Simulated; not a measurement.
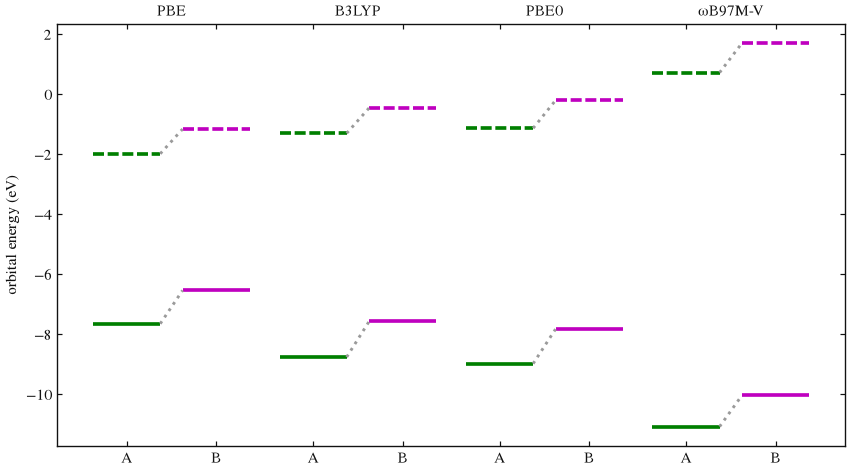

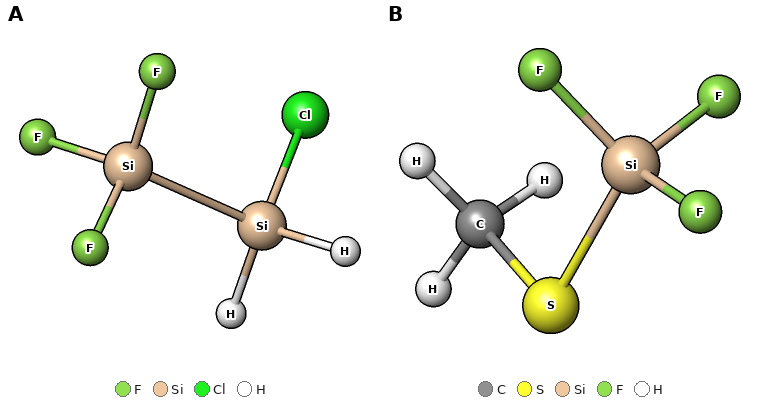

One change: A, Si₂H₂ClF₃ (SMILES F[Si](F)(F)[SiH2]Cl), becomes B, CH₃F₃SSi (SMILES CS[Si](F)(F)F). SiH₂Cl (bound through Si) on Si is replaced by CH₃S (bound through S). HOMO (solid) and LUMO (dashed) computed in def2-TZVPP at PBE0-D4/def2-TZVP geometries, both minima by their frequencies, gas phase. Empty levels above zero depend strongly on the basis.

What does the change do to HOMO and LUMO?

Answer. PBE: the HOMO rises by 1.11 eV, the LUMO rises by 0.82 eV, and the separation goes from 5.66 to 5.38 eV. B3LYP: the HOMO rises by 1.19 eV, the LUMO rises by 0.84 eV, and the separation goes from 7.46 to 7.11 eV. PBE0: the HOMO rises by 1.15 eV, the LUMO rises by 0.93 eV, and the separation goes from 7.85 to 7.62 eV. ωB97M-V: the HOMO rises by 1.04 eV, the LUMO rises by 0.98 eV, and the separation goes from 11.80 to 11.74 eV.

Do the functionals agree on the effect?

Answer. They agree on the direction for both levels; the HOMO shift lies between 1.04 and 1.19 eV and the LUMO shift between 0.82 and 0.98 eV, while the separations themselves differ by up to 6.4 eV between functionals.
